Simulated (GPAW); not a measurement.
# CuI: crystal density minus free atoms

CuI, hexagonal, space group P6₃mc (No. 186), a = 4.318 Å and c = 7.065 Å. The map shows the electron density less that of free, spherical, neutral atoms set at the same places, in a plane through an I atom and its nearest Cu neighbour. It comes from a PBE density from GPAW (a 450 eV cutoff and 5 × 5 × 3 k-points). The cell and the atoms were relaxed with PBE first. Red marks more electrons than in the free atoms, blue fewer; grey discs hide the 0.65 Å about each nucleus in or near the plane.

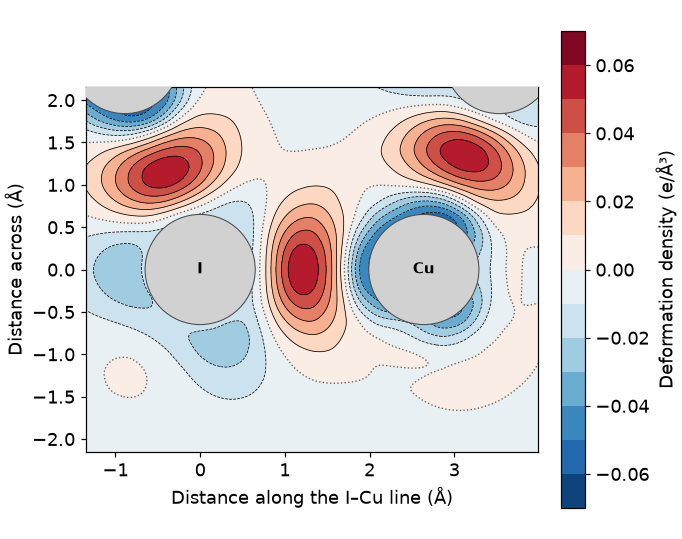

**Does electron density gather or thin out halfway between I and Cu?** It gathers: the map stands at 0.059 e/Å³ there.

**What would the map show for atoms that didn't interact?** Zero everywhere, since the free atoms' density is taken off.

In the whole cell, more than half an ångström from the nuclei, the deformation density runs from −0.068 to 0.065 e/Å³. This is not the usual form of CuI, which has the space group F4̄3m.

Values given without a source come from calculations.

Cost of the run (GPAW, SCF and density, PBE, CuI, 4 atoms, k-mesh 5×5×3, cutoff 450 eV): 13 s of wall time on 4 MPI ranks of Arm Neoverse N1, shared host.
